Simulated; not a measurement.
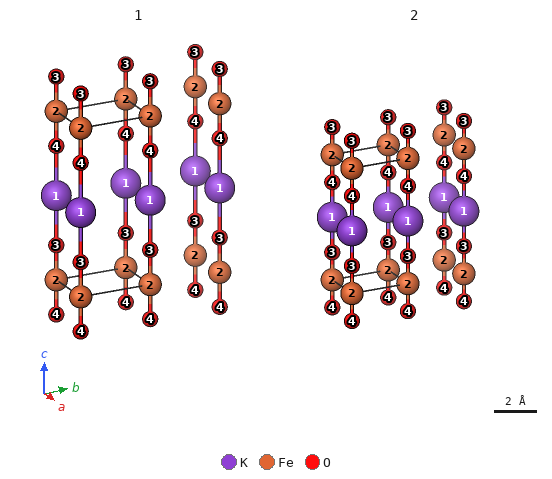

Two geometries of crystalline KFeO2 (a generated structure, set up in P6/mmm) (coarse preliminary run), drawn at one scale. One is the start of a relaxation, the other its converged end. A ball-and-stick model of the cell of the calculation, repeated 1 × 2 × 1 with one cell outlined, seen slightly off an axis.

These are results of an electronic-structure code, DFT PBE, scalar-relativistic, plane waves, PAW, not measurements. Set-up: plane-wave cutoff 420 eV; k-point mesh 6 × 6 × 4; occupations gaussian; smearing width 0.1 eV; collinear spin; cell and atoms relaxed; force threshold 0.04 eV/Å; at most 70 steps.

Q: Which one is relaxed?

A: Structure 1 is the relaxed one. Over 29 accepted moves (40 points after the start) the energy falls by 12.954 eV per cell of the calculation. Largest force component: 12 eV/Å at the start, 0.00026 eV/Å at the end. Pressure: 81.57 GPa at the start and 0.26 GPa at the end. The line search rejected the trial steps at points 9, 10, 16, 29 of the run. At 7 points the geometry stayed and the basis and grid were re-selected for the new cell (energy shift of 0.319 eV per cell of the calculation at most each time). The largest moves relative to the cell, 0.12 Å, are those of O3 and O4. O3 goes along −c. Fe and K stay in place. The drawn cell changes as follows: a = b 3.792 → 4.710 Å (+24.2 %), c 6.149 → 8.282 Å (+34.7 %); the volume changes by +107.8 %. Among the contacts that change: K1–Fe2 3.074 → 4.141 Å, K1–O3 1.722 → 2.440 Å, Fe2–O3 1.352 → 1.701 Å. The space group stays P6/mmm (No. 191). The program noted that the starting moments weren't kept. The run may lie on a higher electronic state than the lowest, so the end point isn't shown to be the ground-state structure. Cost: 11 min on 1 thread of Intel(R) Xeon(R) Platinum 8259CL CPU @ 2.50GHz (Skylake/Cascade Lake), with other jobs on the host, peak memory 0.58 GiB.
